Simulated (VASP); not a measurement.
# InS, InSe and InTe side by side

InS, InSe and InTe in single layers of one structure, each from a PBE calculation by VASP. They differ in one element alone, S, Se and Te, which stand in one column of the periodic table. Each panel has its zero at its own valence-band top.

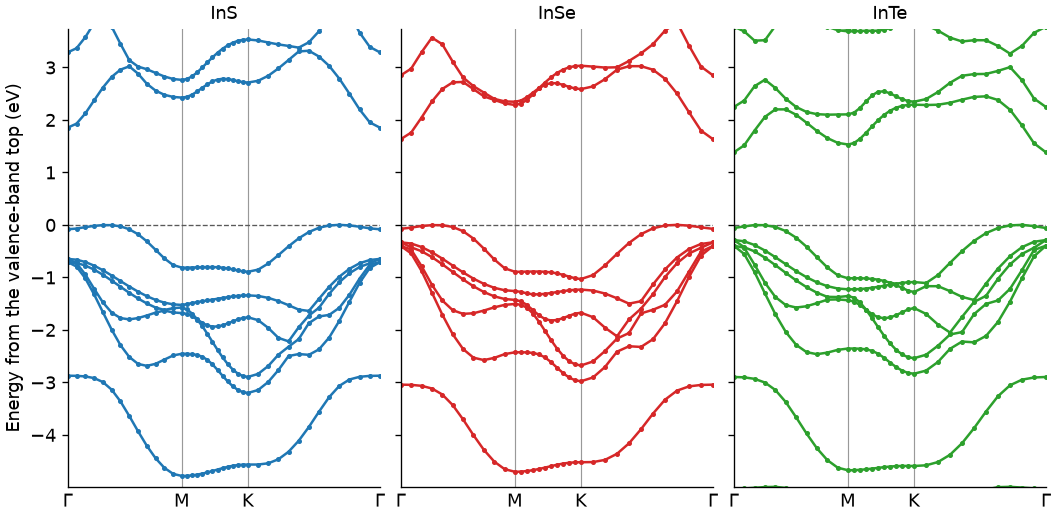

| compound | a (Å) | gap on the path (eV) | kind | valence top | conduction bottom |
| --- | --- | --- | --- | --- | --- |
| InS | 3.89 | 1.85 | indirect | between Γ and K (about 31 % of the way from Γ) | Γ |
| InSe | 4.03 | 1.63 | indirect | between Γ and K (about 27 % of the way from Γ) | Γ |
| InTe | 4.38 | 1.38 | indirect | between Γ and K (about 18 % of the way from Γ) | Γ |

From InS to InTe the gap falls at each step, from 1.85 to 1.38 eV. All three gaps are indirect on this path. Spin–orbit coupling is left out, which matters most for the heaviest of them.

Measured cost of the runs behind these results (VASP, SCF and bands, 4 atoms, k-mesh 9×9×1), on shared hosts:

| level | formula | cutoff | hardware | wall time |
| --- | --- | --- | --- | --- |
| PBE+D3(BJ) | InS | 350 eV | 4 MPI ranks of Intel Xeon 6975P-C (Granite Rapids) | 16 s |
| PBE | InSe | 300 eV | 8 MPI ranks of AMD EPYC 7R43 (Zen 3) | 74 s |
| PBE | InTe | 300 eV | 8 MPI ranks of AMD EPYC 7R13 (Zen 3) | 2.9 min |
